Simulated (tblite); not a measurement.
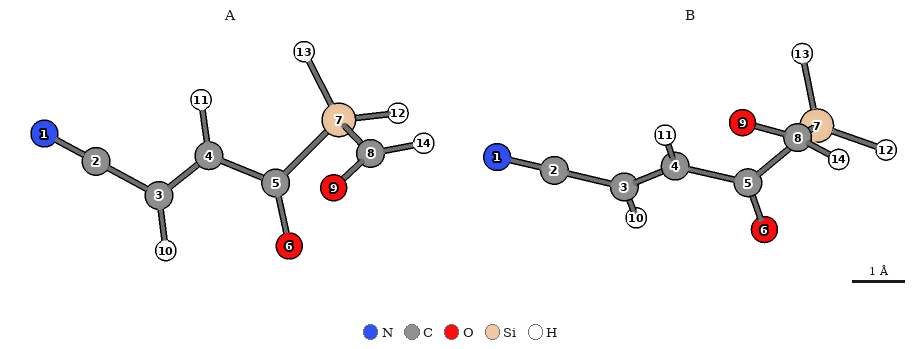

Two geometries of C₅H₅NO₂Si, drawn at one scale. One is the start of a relaxation, the other its converged end. Style: ball-and-stick. Shown at a tilt.

Level of theory: GFN2-xTB geometry optimisation, gas phase (tblite). 

> Which geometry has the lower energy?

Structure B is the relaxed one. The energy falls by 11.2 kcal/mol in 204 geometry steps. The atom that moves furthest after the best rigid fit is O9 (1.62 Å). Largest moves by element: O 1.62 Å, H 1.30 Å, N 1.15 Å, C 0.71 Å, Si 0.44 Å. Near-neighbour distances that change, for instance: Si7–C8 1.832 → 1.927 Å, C5–Si7 1.843 → 1.930 Å, N1–C2 1.183 → 1.147 Å, C5–O6 1.247 → 1.214 Å. Among the angles between lasting bonds that change: C2–C3–C4 116.8° → 123.4°, C2–C3–H10 122.8° → 116.5°, H12–Si7–H13 110.2° → 115.8°. Groups turn about C5–Si7 by about 70°, Si7–C8 by about 30°.

Run time: the GFN2-xTB geometry optimisation behind this (14 atoms in its input) took 1.1 s of wall time on one thread of Intel Xeon 6975P-C, with a peak memory of 0.18 GiB. The host was shared, so the time is rough.
